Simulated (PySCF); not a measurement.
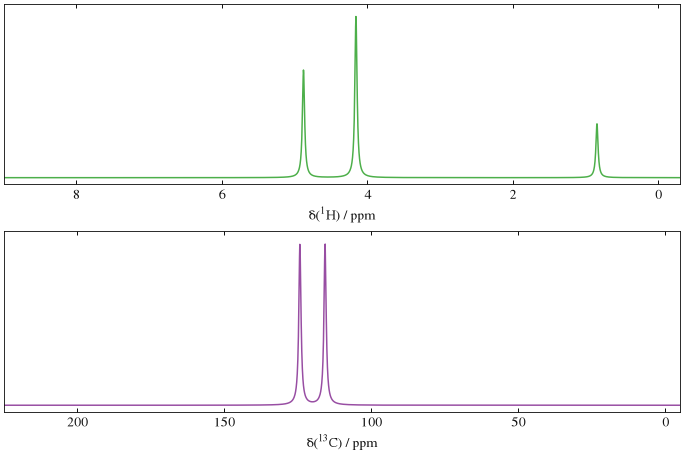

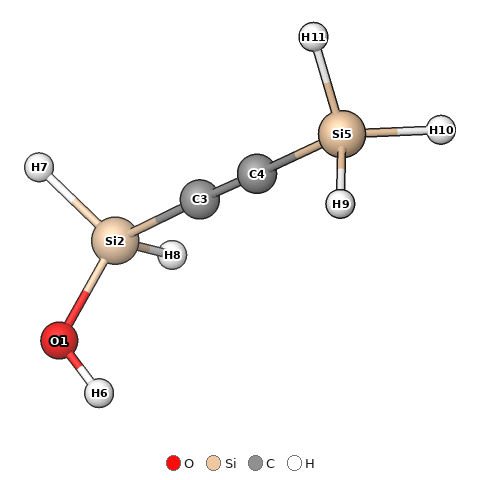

Spectrum and numbered structure of C₂H₆OSi₂, SMILES O[SiH2]C#C[SiH3]. GIAO shifts, ωB97X-D/pcSseg-2 with PySCF, at a PBE0-D3(BJ)/def2-SVP geometry (no frequency check), against TMS for ¹H and TMS for ¹³C computed at the same level. Gas phase, fully decoupled, line heights follow the number of nuclei, widths are arbitrary (no quadrupolar broadening); values of one conformer, averaged over nuclei that symmetry or rotation about single bonds exchange, these motions taken as fast. Protons on N, O or S are those of the isolated molecule, without hydrogen bonds to neighbours or exchange.

Which ¹H nuclei are the least shielded, and which the most?

Least shielded: H7 and H8 at 4.88 ppm. Most shielded: H6 at 0.84 ppm.

Which atoms give which ¹³C line?

```tsv
δ (ppm)	nuclei	atoms
124.3	1	C3
115.7	1	C4
```

The wB97X-D/pcSseg-2 NMR shielding run behind this (11 atoms in its input) took 62 s on one thread (processor not recorded).
